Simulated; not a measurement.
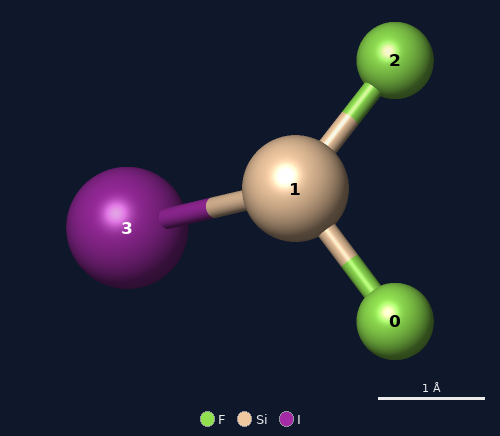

Starting geometry of the run. Atoms are numbered from 0, in the order of the input.

Input:

```yaml
crystal:
  periodic: [false, false, false]
  atoms:
    - {symbol: F, position_ang: [-0.886320, -1.161058, 0.636195]}
    - {symbol: Si, position_ang: [0.018434, 0.136209, 0.495499]}
    - {symbol: F, position_ang: [1.514504, -0.382957, 0.379241]}
    - {symbol: I, position_ang: [-0.591019, 1.347406, -1.531135]}
basis:
  gaussian: {orbitals: def2-SVP}
magnetization: {spin_polarized: true, initial_magnetization: 1}
hamiltonian: {xc: {name: PBE}}
correlation: {method: rpa}
md: {timestep: 0.5 fs, n_steps: 50, ensemble: nvt_nose_hoover, temperature: 1500, initial_velocities: maxwell_boltzmann, seed: 255}
```

It was started with:

```sh
dft run in.yaml --threads 4 --pin off --events-out ev --progress --plain --max-ram 10444MiB
```

Output:

```
Error: forces are implemented only for Hartree–Fock and Kohn–Sham states of molecules, for MP2, coupled cluster and FCI on these and for active spaces without a correction or with SC-NEVPT2: ask for no forces
```

The input was rejected before any iteration.

Timing: the run behind this (4 atoms in its input) lasted 0.05 s of wall time on 4 threads of Arm Neoverse V1. The host was shared, so the time is rough. The program was a development build.
